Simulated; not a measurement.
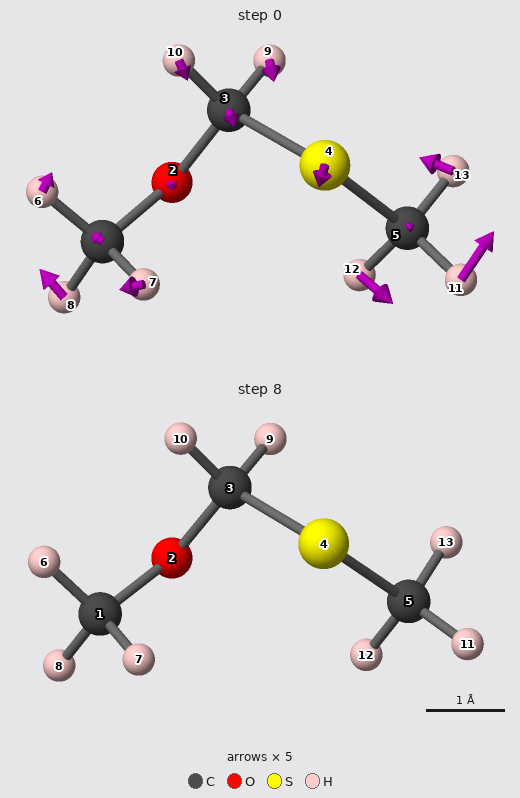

The structure of C$_{3}$H$_{8}$OS before (top) and after (bottom) a relaxation, at one scale. The purple arrows give the displacements, 5 times their true length.

The picture is a ball-and-stick view, seen face on.

The start comes from PBE-D4/def2-SVP.

The calculation used RKS PBE0-D4/def2-TZVP. (force threshold 0.005 eV/Å; at most 150 steps)

Summarise the run.

The largest move after the best rigid fit is that of H11, 0.15 Å. By element the largest moves are H 0.15 Å, S 0.06 Å, C 0.05 Å, O 0.02 Å. Among the contacts that change: C3–S4 1.845 → 1.809 Å, S4–C5 1.822 → 1.798 Å, C1–H6 1.117 → 1.098 Å, C1–H7 1.114 → 1.095 Å. Over 8 geometry steps the energy falls by 1.54 kcal/mol. The largest force component goes from 0.66 to 0.003 eV/Å.

Cost: a run of the PBE0-D4/def2-TZVP relaxation behind this (13 atoms in its input) needed 35 s of wall time on 4 threads of Arm Neoverse V1. The host was shared with other jobs. The program was a development build.
